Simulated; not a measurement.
## Run report: TaH4BrClO3F, molecular dynamics (part 1 of 5)

TaH4BrClO3F, computed with RHF/def2-SVP.

It belongs to a series of runs on one base structure; here: dynamics from the highest image of the converged band. Figures and captions count atoms from 1; the log counts them from 0 in places.

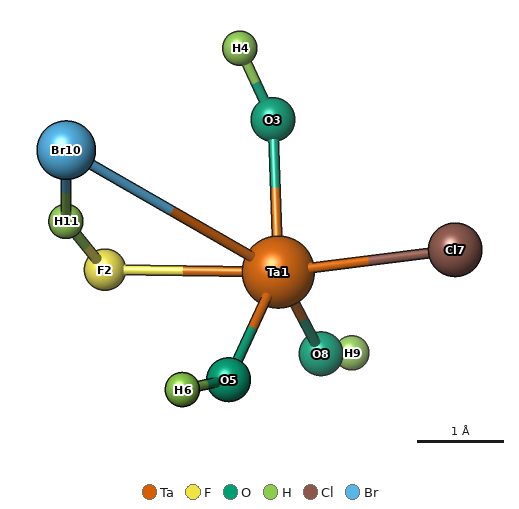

Fig. 1: The structure as given in the input (ball-and-stick view, seen at a tilt; atoms are numbered from 1 in the order of the input). Sticks mark near contacts.

The input
```yaml
crystal:
  periodic: [false, false, false]
  atoms:
    - { symbol: Ta, position_ang: [-0.463692, -0.184384, -0.043497] }
    - { symbol: F, position_ang: [1.619351, -0.466455, -0.311539] }
    - { symbol: O, position_ang: [0.064672, 0.467143, 1.620297] }
    - { symbol: H, position_ang: [0.549816, 1.153048, 2.054752] }
    - { symbol: O, position_ang: [-0.449053, 0.116524, -1.881199] }
    - { symbol: H, position_ang: [-0.138227, 0.709945, -2.548844] }
    - { symbol: Cl, position_ang: [-2.641338, 0.638287, 0.212671] }
    - { symbol: O, position_ang: [-0.771866, -1.989261, 0.158081] }
    - { symbol: H, position_ang: [-0.904633, -2.717026, 0.747047] }
    - { symbol: Br, position_ang: [1.761779, 2.288268, -0.615974] }
    - { symbol: H, position_ang: [1.958493, 0.602911, -0.471695] }
basis:
  gaussian: { orbitals: def2-SVP }
hamiltonian:
  xc: hf
md:
  timestep: 0.5
  n_steps: 200
  ensemble: nve
  temperature: 300.0
  initial_velocities: maxwell_boltzmann
  seed: 2092
```

Machine: 4 threads of Arm Neoverse V2, 24 GiB of memory available, shared host.

Launch command:
```bash
dft run input.yaml --threads 4 --pin off --max-ram 5120MiB --backend cpu --events-out ev --progress --plain --runs-dir out
```

The program's output
```
Engine: dft, aarch64-unknown-linux-gnu
Functional definition: HF
  exchange = exact_x
  correlation = 0
1631 factors; integrals over basis functions are off by at most 3.1e-4 eV
mean field evaluation 1: about -92896.7743 eV, gradient 6.6e1 eV
mean field evaluation 2: about -92896.9436 eV, gradient 6.6e1 eV
mean field evaluation 4: about -92904.9934 eV, gradient 4.5e0 eV
mean field evaluation 8: about -92905.0760 eV, gradient 3.9e-1 eV
mean field -92905.07620549 eV, -3414.1985772292 hartree, gradient 2.2e-5 eV, S^2 0.000000; 0 other end points of the search recorded, 0 dependent functions left out
the calculation of the forces begins
reference -92905.07620549 eV, -3414.1985772292 hartree; 51, 51 occupied and 107, 107 virtual orbitals, 1631 factors
md step     0: t =     0.00 fs  T =   300.0 K  F+E_penalty+E_count = -92905.07620549 eV  E_kin = 0.349002 eV  conserved = -92904.72720349 eV  (38 SCF iters)
these checks for a lower state are left out or cut short: starts, cluster_reference, orbital_swaps, neighbouring_geometries, increment
1631 factors; integrals over basis functions are off by at most 3.1e-4 eV
mean field evaluation 16: about -92904.7657 eV, gradient 4.8e0 eV
mean field -92905.07216197 eV, -3414.1984286329 hartree, gradient 1.5e-5 eV, S^2 0.000000; 0 other end points of the search recorded, 0 dependent functions left out
the calculation of the forces begins
reference -92905.07216197 eV, -3414.1984286329 hartree; 51, 51 occupied and 107, 107 virtual orbitals, 1631 factors
md step     1: t =     0.50 fs  T =   296.7 K  F+E_penalty+E_count = -92905.07216197 eV  E_kin = 0.345152 eV  conserved = -92904.72701038 eV  (40 SCF iters)
[... from here on the SCF iterations and repeated set-up lines of each step are left out, up to the last step ...]
md step     2: t =     1.00 fs  T =   289.0 K  F+E_penalty+E_count = -92905.06288459 eV  E_kin = 0.336226 eV  conserved = -92904.72665850 eV  (41 SCF iters)
md step     3: t =     1.50 fs  T =   281.2 K  F+E_penalty+E_count = -92905.05350034 eV  E_kin = 0.327122 eV  conserved = -92904.72637865 eV  (40 SCF iters)
md step     4: t =     2.00 fs  T =   276.6 K  F+E_penalty+E_count = -92905.04810260 eV  E_kin = 0.321734 eV  conserved = -92904.72636873 eV  (42 SCF iters)
md step     5: t =     2.50 fs  T =   275.3 K  F+E_penalty+E_count = -92905.04684101 eV  E_kin = 0.320214 eV  conserved = -92904.72662671 eV  (41 SCF iters)
md step     6: t =     3.00 fs  T =   274.2 K  F+E_penalty+E_count = -92905.04594918 eV  E_kin = 0.318996 eV  conserved = -92904.72695279 eV  (41 SCF iters)
md step     7: t =     3.50 fs  T =   269.5 K  F+E_penalty+E_count = -92905.04067199 eV  E_kin = 0.313552 eV  conserved = -92904.72711988 eV  (42 SCF iters)
md step     8: t =     4.00 fs  T =   259.3 K  F+E_penalty+E_count = -92905.02864332 eV  E_kin = 0.301608 eV  conserved = -92904.72703577 eV  (42 SCF iters)
md step     9: t =     4.50 fs  T =   244.6 K  F+E_penalty+E_count = -92905.01131993 eV  E_kin = 0.284551 eV  conserved = -92904.72676923 eV  (42 SCF iters)
md step    10: t =     5.00 fs  T =   229.1 K  F+E_penalty+E_count = -92904.99297740 eV  E_kin = 0.266506 eV  conserved = -92904.72647135 eV  (42 SCF iters)
md step    11: t =     5.50 fs  T =   216.7 K  F+E_penalty+E_count = -92904.97836201 eV  E_kin = 0.252075 eV  conserved = -92904.72628737 eV  (42 SCF iters)
md step    12: t =     6.00 fs  T =   209.8 K  F+E_penalty+E_count = -92904.97039921 eV  E_kin = 0.244102 eV  conserved = -92904.72629766 eV  (42 SCF iters)
md step    13: t =     6.50 fs  T =   208.4 K  F+E_penalty+E_count = -92904.96891670 eV  E_kin = 0.242423 eV  conserved = -92904.72649383 eV  (42 SCF iters)
md step    14: t =     7.00 fs  T =   209.7 K  F+E_penalty+E_count = -92904.97078479 eV  E_kin = 0.244003 eV  conserved = -92904.72678143 eV  (41 SCF iters)
md step    15: t =     7.50 fs  T =   210.1 K  F+E_penalty+E_count = -92904.97143990 eV  E_kin = 0.244432 eV  conserved = -92904.72700754 eV  (40 SCF iters)
md step    16: t =     8.00 fs  T =   206.5 K  F+E_penalty+E_count = -92904.96730755 eV  E_kin = 0.240282 eV  conserved = -92904.72702505 eV  (40 SCF iters)
md step    17: t =     8.50 fs  T =   198.8 K  F+E_penalty+E_count = -92904.95806261 eV  E_kin = 0.231275 eV  conserved = -92904.72678785 eV  (41 SCF iters)
md step    18: t =     9.00 fs  T =   189.8 K  F+E_penalty+E_count = -92904.94726747 eV  E_kin = 0.220847 eV  conserved = -92904.72642084 eV  (40 SCF iters)
md step    19: t =     9.50 fs  T =   184.2 K  F+E_penalty+E_count = -92904.94043999 eV  E_kin = 0.214273 eV  conserved = -92904.72616690 eV  (41 SCF iters)
md step    20: t =    10.00 fs  T =   185.0 K  F+E_penalty+E_count = -92904.94140282 eV  E_kin = 0.215192 eV  conserved = -92904.72621082 eV  (42 SCF iters)
md step    21: t =    10.50 fs  T =   191.7 K  F+E_penalty+E_count = -92904.94954598 eV  E_kin = 0.223025 eV  conserved = -92904.72652118 eV  (42 SCF iters)
md step    22: t =    11.00 fs  T =   200.6 K  F+E_penalty+E_count = -92904.96027926 eV  E_kin = 0.233399 eV  conserved = -92904.72688039 eV  (41 SCF iters)
md step    23: t =    11.50 fs  T =   207.3 K  F+E_penalty+E_count = -92904.96825532 eV  E_kin = 0.241188 eV  conserved = -92904.72706752 eV  (41 SCF iters)
md step    24: t =    12.00 fs  T =   209.5 K  F+E_penalty+E_count = -92904.97070828 eV  E_kin = 0.243699 eV  conserved = -92904.72700953 eV  (41 SCF iters)
md step    25: t =    12.50 fs  T =   207.9 K  F+E_penalty+E_count = -92904.96864038 eV  E_kin = 0.241852 eV  conserved = -92904.72678849 eV  (41 SCF iters)
md step    26: t =    13.00 fs  T =   205.5 K  F+E_penalty+E_count = -92904.96563151 eV  E_kin = 0.239077 eV  conserved = -92904.72655453 eV  (40 SCF iters)
md step    27: t =    13.50 fs  T =   205.5 K  F+E_penalty+E_count = -92904.96552349 eV  E_kin = 0.239089 eV  conserved = -92904.72643416 eV  (41 SCF iters)
md step    28: t =    14.00 fs  T =   209.7 K  F+E_penalty+E_count = -92904.97039645 eV  E_kin = 0.243915 eV  conserved = -92904.72648143 eV  (41 SCF iters)
md step    29: t =    14.50 fs  T =   217.5 K  F+E_penalty+E_count = -92904.97968112 eV  E_kin = 0.253017 eV  conserved = -92904.72666396 eV  (40 SCF iters)
md step    30: t =    15.00 fs  T =   226.7 K  F+E_penalty+E_count = -92904.99065614 eV  E_kin = 0.263779 eV  conserved = -92904.72687708 eV  (41 SCF iters)
md step    31: t =    15.50 fs  T =   234.8 K  F+E_penalty+E_count = -92905.00011220 eV  E_kin = 0.273130 eV  conserved = -92904.72698249 eV  (41 SCF iters)
md step    32: t =    16.00 fs  T =   240.4 K  F+E_penalty+E_count = -92905.00652443 eV  E_kin = 0.279646 eV  conserved = -92904.72687812 eV  (41 SCF iters)
md step    33: t =    16.50 fs  T =   245.0 K  F+E_penalty+E_count = -92905.01159350 eV  E_kin = 0.285009 eV  conserved = -92904.72658427 eV  (40 SCF iters)
md step    34: t =    17.00 fs  T =   252.4 K  F+E_penalty+E_count = -92905.01986037 eV  E_kin = 0.293582 eV  conserved = -92904.72627870 eV  (40 SCF iters)
md step    35: t =    17.50 fs  T =   266.3 K  F+E_penalty+E_count = -92905.03596062 eV  E_kin = 0.309757 eV  conserved = -92904.72620352 eV  (41 SCF iters)
md step    36: t =    18.00 fs  T =   287.6 K  F+E_penalty+E_count = -92905.06099654 eV  E_kin = 0.334524 eV  conserved = -92904.72647205 eV  (40 SCF iters)
md step    37: t =    18.50 fs  T =   312.8 K  F+E_penalty+E_count = -92905.09087341 eV  E_kin = 0.363921 eV  conserved = -92904.72695223 eV  (41 SCF iters)
md step    38: t =    19.00 fs  T =   336.0 K  F+E_penalty+E_count = -92905.11827726 eV  E_kin = 0.390916 eV  conserved = -92904.72736077 eV  (40 SCF iters)
md step    39: t =    19.50 fs  T =   352.0 K  F+E_penalty+E_count = -92905.13692420 eV  E_kin = 0.409447 eV  conserved = -92904.72747708 eV  (40 SCF iters)
md step    40: t =    20.00 fs  T =   359.0 K  F+E_penalty+E_count = -92905.14495093 eV  E_kin = 0.417678 eV  conserved = -92904.72727331 eV  (40 SCF iters)
md step    41: t =    20.50 fs  T =   359.8 K  F+E_penalty+E_count = -92905.14544344 eV  E_kin = 0.418558 eV  conserved = -92904.72688573 eV  (40 SCF iters)
md step    42: t =    21.00 fs  T =   359.2 K  F+E_penalty+E_count = -92905.14440931 eV  E_kin = 0.417902 eV  conserved = -92904.72650769 eV  (41 SCF iters)
md step    43: t =    21.50 fs  T =   362.3 K  F+E_penalty+E_count = -92905.14778379 eV  E_kin = 0.421491 eV  conserved = -92904.72629300 eV  (40 SCF iters)
md step    44: t =    22.00 fs  T =   371.9 K  F+E_penalty+E_count = -92905.15898096 eV  E_kin = 0.432673 eV  conserved = -92904.72630770 eV  (41 SCF iters)
md step    45: t =    22.50 fs  T =   387.9 K  F+E_penalty+E_count = -92905.17782764 eV  E_kin = 0.451311 eV  conserved = -92904.72651709 eV  (41 SCF iters)
md step    46: t =    23.00 fs  T =   407.7 K  F+E_penalty+E_count = -92905.20111799 eV  E_kin = 0.474318 eV  conserved = -92904.72679986 eV  (40 SCF iters)
md step    47: t =    23.50 fs  T =   427.7 K  F+E_penalty+E_count = -92905.22453685 eV  E_kin = 0.497542 eV  conserved = -92904.72699524 eV  (40 SCF iters)
md step    48: t =    24.00 fs  T =   445.4 K  F+E_penalty+E_count = -92905.24514990 eV  E_kin = 0.518161 eV  conserved = -92904.72698929 eV  (40 SCF iters)
md step    49: t =    24.50 fs  T =   461.0 K  F+E_penalty+E_count = -92905.26309566 eV  E_kin = 0.536287 eV  conserved = -92904.72680857 eV  (40 SCF iters)
md step    50: t =    25.00 fs  T =   476.6 K  F+E_penalty+E_count = -92905.28110381 eV  E_kin = 0.554467 eV  conserved = -92904.72663647 eV  (40 SCF iters)
md step    51: t =    25.50 fs  T =   494.3 K  F+E_penalty+E_count = -92905.30171031 eV  E_kin = 0.575027 eV  conserved = -92904.72668288 eV  (40 SCF iters)
md step    52: t =    26.00 fs  T =   513.3 K  F+E_penalty+E_count = -92905.32416297 eV  E_kin = 0.597177 eV  conserved = -92904.72698643 eV  (40 SCF iters)
md step    53: t =    26.50 fs  T =   530.0 K  F+E_penalty+E_count = -92905.34389965 eV  E_kin = 0.616551 eV  conserved = -92904.72734900 eV  (40 SCF iters)
md step    54: t =    27.00 fs  T =   539.8 K  F+E_penalty+E_count = -92905.35549874 eV  E_kin = 0.628005 eV  conserved = -92904.72749398 eV  (40 SCF iters)
md step    55: t =    27.50 fs  T =   541.1 K  F+E_penalty+E_count = -92905.35680102 eV  E_kin = 0.629510 eV  conserved = -92904.72729061 eV  (40 SCF iters)
md step    56: t =    28.00 fs  T =   536.5 K  F+E_penalty+E_count = -92905.35091364 eV  E_kin = 0.624075 eV  conserved = -92904.72683898 eV  (40 SCF iters)
md step    57: t =    28.50 fs  T =   531.6 K  F+E_penalty+E_count = -92905.34476367 eV  E_kin = 0.618381 eV  conserved = -92904.72638264 eV  (40 SCF iters)
md step    58: t =    29.00 fs  T =   532.3 K  F+E_penalty+E_count = -92905.34541679 eV  E_kin = 0.619262 eV  conserved = -92904.72615507 eV  (38 SCF iters)
md step    59: t =    29.50 fs  T =   541.7 K  F+E_penalty+E_count = -92905.35645763 eV  E_kin = 0.630190 eV  conserved = -92904.72626734 eV  (40 SCF iters)
md step    60: t =    30.00 fs  T =   558.4 K  F+E_penalty+E_count = -92905.37622158 eV  E_kin = 0.649551 eV  conserved = -92904.72667062 eV  (40 SCF iters)
md step    61: t =    30.50 fs  T =   577.1 K  F+E_penalty+E_count = -92905.39850621 eV  E_kin = 0.671318 eV  conserved = -92904.72718801 eV  (40 SCF iters)
md step    62: t =    31.00 fs  T =   591.2 K  F+E_penalty+E_count = -92905.41531357 eV  E_kin = 0.687727 eV  conserved = -92904.72758648 eV  (40 SCF iters)
md step    63: t =    31.50 fs  T =   595.5 K  F+E_penalty+E_count = -92905.42048906 eV  E_kin = 0.692818 eV  conserved = -92904.72767118 eV  (39 SCF iters)
md step    64: t =    32.00 fs  T =   589.1 K  F+E_penalty+E_count = -92905.41272982 eV  E_kin = 0.685341 eV  conserved = -92904.72738851 eV  (39 SCF iters)
md step    65: t =    32.50 fs  T =   575.5 K  F+E_penalty+E_count = -92905.39635840 eV  E_kin = 0.669470 eV  conserved = -92904.72688848 eV  (39 SCF iters)
md step    66: t =    33.00 fs  T =   560.9 K  F+E_penalty+E_count = -92905.37898959 eV  E_kin = 0.652526 eV  conserved = -92904.72646337 eV  (39 SCF iters)
md step    67: t =    33.50 fs  T =   550.8 K  F+E_penalty+E_count = -92905.36711424 eV  E_kin = 0.640763 eV  conserved = -92904.72635101 eV  (41 SCF iters)
md step    68: t =    34.00 fs  T =   546.7 K  F+E_penalty+E_count = -92905.36255969 eV  E_kin = 0.636011 eV  conserved = -92904.72654905 eV  (41 SCF iters)
md step    69: t =    34.50 fs  T =   546.4 K  F+E_penalty+E_count = -92905.36249244 eV  E_kin = 0.635656 eV  conserved = -92904.72683686 eV  (41 SCF iters)
md step    70: t =    35.00 fs  T =   546.4 K  F+E_penalty+E_count = -92905.36265291 eV  E_kin = 0.635672 eV  conserved = -92904.72698112 eV  (41 SCF iters)
md step    71: t =    35.50 fs  T =   544.9 K  F+E_penalty+E_count = -92905.36090035 eV  E_kin = 0.633947 eV  conserved = -92904.72695331 eV  (41 SCF iters)
md step    72: t =    36.00 fs  T =   542.8 K  F+E_penalty+E_count = -92905.35819879 eV  E_kin = 0.631433 eV  conserved = -92904.72676563 eV  (41 SCF iters)
md step    73: t =    36.50 fs  T =   542.3 K  F+E_penalty+E_count = -92905.35744943 eV  E_kin = 0.630825 eV  conserved = -92904.72662469 eV  (42 SCF iters)
md step    74: t =    37.00 fs  T =   545.1 K  F+E_penalty+E_count = -92905.36082117 eV  E_kin = 0.634170 eV  conserved = -92904.72665132 eV  (39 SCF iters)
md step    75: t =    37.50 fs  T =   551.0 K  F+E_penalty+E_count = -92905.36789881 eV  E_kin = 0.641033 eV  conserved = -92904.72686576 eV  (39 SCF iters)
md step    76: t =    38.00 fs  T =   557.2 K  F+E_penalty+E_count = -92905.37534524 eV  E_kin = 0.648165 eV  conserved = -92904.72718060 eV  (39 SCF iters)
md step    77: t =    38.50 fs  T =   559.5 K  F+E_penalty+E_count = -92905.37824502 eV  E_kin = 0.650853 eV  conserved = -92904.72739199 eV  (38 SCF iters)
md step    78: t =    39.00 fs  T =   554.8 K  F+E_penalty+E_count = -92905.37286430 eV  E_kin = 0.645467 eV  conserved = -92904.72739764 eV  (39 SCF iters)
md step    79: t =    39.50 fs  T =   543.3 K  F+E_penalty+E_count = -92905.35914690 eV  E_kin = 0.632071 eV  conserved = -92904.72707635 eV  (39 SCF iters)
md step    80: t =    40.00 fs  T =   529.1 K  F+E_penalty+E_count = -92905.34207209 eV  E_kin = 0.615537 eV  conserved = -92904.72653470 eV  (39 SCF iters)
md step    81: t =    40.50 fs  T =   519.1 K  F+E_penalty+E_count = -92905.32990530 eV  E_kin = 0.603842 eV  conserved = -92904.72606338 eV  (40 SCF iters)
md step    82: t =    41.00 fs  T =   519.0 K  F+E_penalty+E_count = -92905.32975831 eV  E_kin = 0.603788 eV  conserved = -92904.72597006 eV  (42 SCF iters)
md step    83: t =    41.50 fs  T =   530.1 K  F+E_penalty+E_count = -92905.34300186 eV  E_kin = 0.616664 eV  conserved = -92904.72633781 eV  (42 SCF iters)
md step    84: t =    42.00 fs  T =   547.7 K  F+E_penalty+E_count = -92905.36404904 eV  E_kin = 0.637108 eV  conserved = -92904.72694140 eV  (42 SCF iters)
md step    85: t =    42.50 fs  T =   564.1 K  F+E_penalty+E_count = -92905.38369696 eV  E_kin = 0.656274 eV  conserved = -92904.72742290 eV  (40 SCF iters)
md step    86: t =    43.00 fs  T =   573.3 K  F+E_penalty+E_count = -92905.39449158 eV  E_kin = 0.666941 eV  conserved = -92904.72755104 eV  (40 SCF iters)
md step    87: t =    43.50 fs  T =   573.3 K  F+E_penalty+E_count = -92905.39430492 eV  E_kin = 0.666976 eV  conserved = -92904.72732923 eV  (40 SCF iters)
md step    88: t =    44.00 fs  T =   566.8 K  F+E_penalty+E_count = -92905.38637291 eV  E_kin = 0.659433 eV  conserved = -92904.72694010 eV  (39 SCF iters)
md step    89: t =    44.50 fs  T =   558.8 K  F+E_penalty+E_count = -92905.37664691 eV  E_kin = 0.650057 eV  conserved = -92904.72658996 eV  (40 SCF iters)
md step    90: t =    45.00 fs  T =   553.7 K  F+E_penalty+E_count = -92905.37053807 eV  E_kin = 0.644110 eV  conserved = -92904.72642759 eV  (40 SCF iters)
md step    91: t =    45.50 fs  T =   553.7 K  F+E_penalty+E_count = -92905.37058591 eV  E_kin = 0.644096 eV  conserved = -92904.72648948 eV  (40 SCF iters)
md step    92: t =    46.00 fs  T =   558.0 K  F+E_penalty+E_count = -92905.37584968 eV  E_kin = 0.649146 eV  conserved = -92904.72670385 eV  (39 SCF iters)
md step    93: t =    46.50 fs  T =   564.0 K  F+E_penalty+E_count = -92905.38303806 eV  E_kin = 0.656118 eV  conserved = -92904.72692023 eV  (40 SCF iters)
md step    94: t =    47.00 fs  T =   568.9 K  F+E_penalty+E_count = -92905.38884058 eV  E_kin = 0.661852 eV  conserved = -92904.72698893 eV  (40 SCF iters)
md step    95: t =    47.50 fs  T =   572.0 K  F+E_penalty+E_count = -92905.39224805 eV  E_kin = 0.665403 eV  conserved = -92904.72684480 eV  (40 SCF iters)
md step    96: t =    48.00 fs  T =   574.9 K  F+E_penalty+E_count = -92905.39537192 eV  E_kin = 0.668757 eV  conserved = -92904.72661491 eV  (43 SCF iters)
md step    97: t =    48.50 fs  T =   580.3 K  F+E_penalty+E_count = -92905.40161900 eV  E_kin = 0.675094 eV  conserved = -92904.72652523 eV  (40 SCF iters)
md step    98: t =    49.00 fs  T =   589.3 K  F+E_penalty+E_count = -92905.41230263 eV  E_kin = 0.685502 eV  conserved = -92904.72680110 eV  (40 SCF iters)
md step    99: t =    49.50 fs  T =   599.0 K  F+E_penalty+E_count = -92905.42403011 eV  E_kin = 0.696795 eV  conserved = -92904.72723560 eV  (40 SCF iters)
md step   100: t =    50.00 fs  T =   604.0 K  F+E_penalty+E_count = -92905.43031057 eV  E_kin = 0.702700 eV  conserved = -92904.72761090 eV  (40 SCF iters)
md step   101: t =    50.50 fs  T =   599.9 K  F+E_penalty+E_count = -92905.42550634 eV  E_kin = 0.697842 eV  conserved = -92904.72766476 eV  (40 SCF iters)
md step   102: t =    51.00 fs  T =   585.8 K  F+E_penalty+E_count = -92905.40884692 eV  E_kin = 0.681505 eV  conserved = -92904.72734174 eV  (40 SCF iters)
md step   103: t =    51.50 fs  T =   566.1 K  F+E_penalty+E_count = -92905.38532186 eV  E_kin = 0.658517 eV  conserved = -92904.72680497 eV  (42 SCF iters)
md step   104: t =    52.00 fs  T =   547.5 K  F+E_penalty+E_count = -92905.36323125 eV  E_kin = 0.636912 eV  conserved = -92904.72631916 eV  (41 SCF iters)
md step   105: t =    52.50 fs  T =   536.4 K  F+E_penalty+E_count = -92905.35010707 eV  E_kin = 0.623996 eV  conserved = -92904.72611146 eV  (41 SCF iters)
md step   106: t =    53.00 fs  T =   535.4 K  F+E_penalty+E_count = -92905.34917441 eV  E_kin = 0.622902 eV  conserved = -92904.72627282 eV  (42 SCF iters)
md step   107: t =    53.50 fs  T =   542.6 K  F+E_penalty+E_count = -92905.35792211 eV  E_kin = 0.631197 eV  conserved = -92904.72672474 eV  (42 SCF iters)
md step   108: t =    54.00 fs  T =   551.9 K  F+E_penalty+E_count = -92905.36929608 eV  E_kin = 0.642071 eV  conserved = -92904.72722542 eV  (41 SCF iters)
md step   109: t =    54.50 fs  T =   556.6 K  F+E_penalty+E_count = -92905.37513914 eV  E_kin = 0.647565 eV  conserved = -92904.72757464 eV  (41 SCF iters)
md step   110: t =    55.00 fs  T =   552.2 K  F+E_penalty+E_count = -92905.36999570 eV  E_kin = 0.642427 eV  conserved = -92904.72756916 eV  (40 SCF iters)
md step   111: t =    55.50 fs  T =   538.7 K  F+E_penalty+E_count = -92905.35388583 eV  E_kin = 0.626660 eV  conserved = -92904.72722608 eV  (42 SCF iters)
```

Time and hardware: the run behind this (11 atoms in its input) needed 7.2 min (wall time) on 4 threads of Arm Neoverse V2. The machine was shared with other jobs. The program was a development build.
